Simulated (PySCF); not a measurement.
## Polarizability calculation of SiNH₆S (charge +1)

- system: SiNH₆S, charge +1, SMILES [NH3+][SiH2]S
- method: B3LYP/def2-SVP, RKS (PySCF 2.14.0)

The geometry comes from this level: GFN2-xTB.

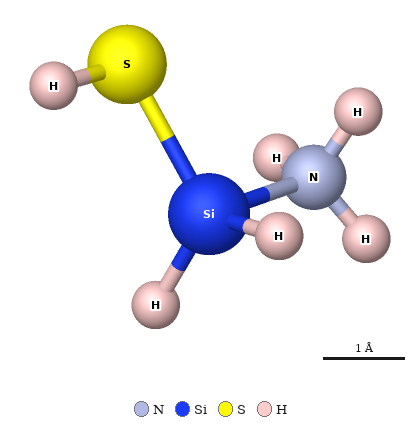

Fig. 1: The structure (ball-and-stick view, seen at a tilt). Bond lengths as drawn: H–N 1.02 Å, H–S 1.32 Å, H–Si 1.45 Å, N–Si 1.93 Å and S–Si 2.12 Å.

## Input (input.py)
```python
import numpy
from pyscf import gto, dft
from pyscf.prop.polarizability import rks

mol = gto.M(
    atom='''
N   -0.502730   0.884910  -0.719410
Si   0.103370  -0.784330   0.030640
S    0.987140   0.046230   1.765330
H   -0.985150   0.760000  -1.611420
H    0.279850   1.524020  -0.878820
H   -1.147040   1.363230  -0.084930
H    0.997980  -1.241660  -1.016740
H   -1.159490  -1.480010   0.195700
H    1.426070  -1.072390   2.319650
''',
    spin=0,
    charge=1,
    max_memory=1860,
    verbose=3,
    basis='def2-svp',
)

calc0 = dft.RKS(mol)
calc0.xc = 'b3lyp'
calc0.grids.level = 4
calc0.conv_tol = 1e-10
calc0.kernel()
if not calc0.converged:
    calc0 = calc0.newton().run(calc0.mo_coeff, calc0.mo_occ)

etot = calc0.e_tot
print(f'total energy: {etot:.8f} hartree')
pol = rks.Polarizability(calc0)
alpha = pol.polarizability()
print('isotropic polarizability %.4f bohr^3' % (numpy.trace(alpha) / 3))
alpha_w = pol.polarizability_with_freq(freq=0.0774)
```

Launch command:
```bash
OMP_NUM_THREADS=1 python input.py
```

## What the program printed
```
converged SCF energy = -745.615254524328
total energy: -745.61525452 hartree
isotropic polarizability 42.7820 bohr^3
```

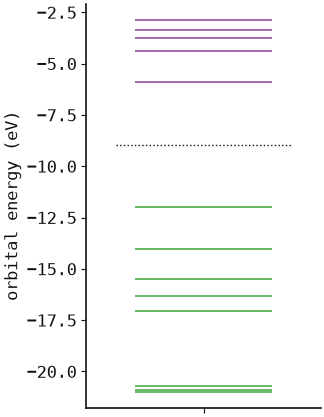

Fig. 2: Orbital energies near the frontier; the dotted line parts filled from empty levels, and levels within 0.02 eV of each other stand side by side. Highest filled −12.01 eV, lowest empty −5.90 eV, 6.11 eV apart.

## Key numbers

- outcome: converged
- total energy: −745.615255 hartree
- basis functions: 80
- HOMO: −12.01 eV
- LUMO: −5.90 eV
- hardware: 1 thread of Arm Neoverse V1, 24 GiB of memory available, shared host
- wall time: 8.5 min
- peak memory: 0.48 GiB

## Notes

The record of the run, not the program, notes: dipole of an ion depends on the origin.
